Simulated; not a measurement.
**How methods differ on BH2SO (SMILES O[B]S)**

BH2SO: 5 atoms, total charge 0, spin state doublet. SMILES: `O[B]S`. The shape is that of a PBE0-D4/def2-TZVP optimisation. This is a higher conformer, about 7 kJ/mol above the lowest found by a separate search.

Quantity: the electronic atomisation energy, in eV. The values are calculated. Electronic energies at fixed atoms, without zero-point motion or spin-orbit coupling.

```tsv
level	kind	program	value (eV)	less CCSD(T)/STO-3G	CPU time (all runs)
UHF/STO-3G	Hartree–Fock	unnamed code	14.31	-2.28	0.25 s
U-revPBE/STO-3G	GGA	unnamed code	20.46	+3.87	3.1 s
UPBE/STO-3G	GGA	unnamed code	21.23	+4.64	3.2 s
U-r2SCAN/STO-3G	meta-GGA	unnamed code	20.67	+4.08	8.8 s
UPBE0/STO-3G	global hybrid	unnamed code	20.26	+3.67	2.7 s
U-wB97X/STO-3G	range-separated hybrid	unnamed code	19.82	+3.23	14 s
RPA@PBE/STO-3G	RPA	unnamed code	15.61	-0.98	3.8 s
UMP2/STO-3G	perturbation theory	unnamed code	16.37	-0.22	0.27 s
UCCSD(T)/STO-3G	coupled cluster or CI	unnamed code	16.59	0.00	0.55 s
UCCSD/STO-3G	coupled cluster or CI	unnamed code	16.48	-0.11	0.51 s
```

UCCSD(T)/STO-3G is the highest level here, not the true value. The values span 14.31 to 21.23 eV. All rows use very small basis sets, so even the best lies far from the true value. Times are those of the runs behind each value, whatever else they computed, on shared processors: orders of magnitude only.

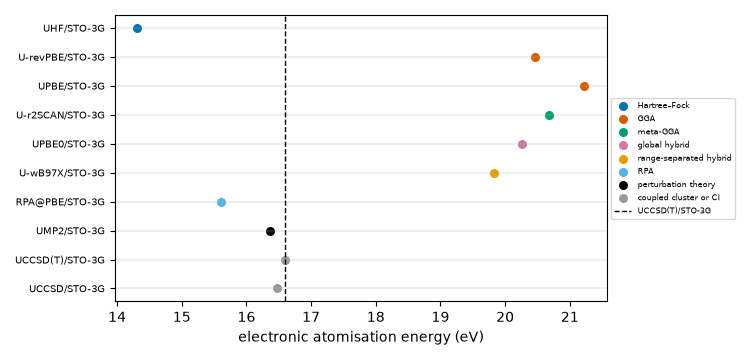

The values of the table, level by level.

Hardware for the timed run behind this: one thread of Arm Neoverse V1. The host was shared, and the program was a development build.
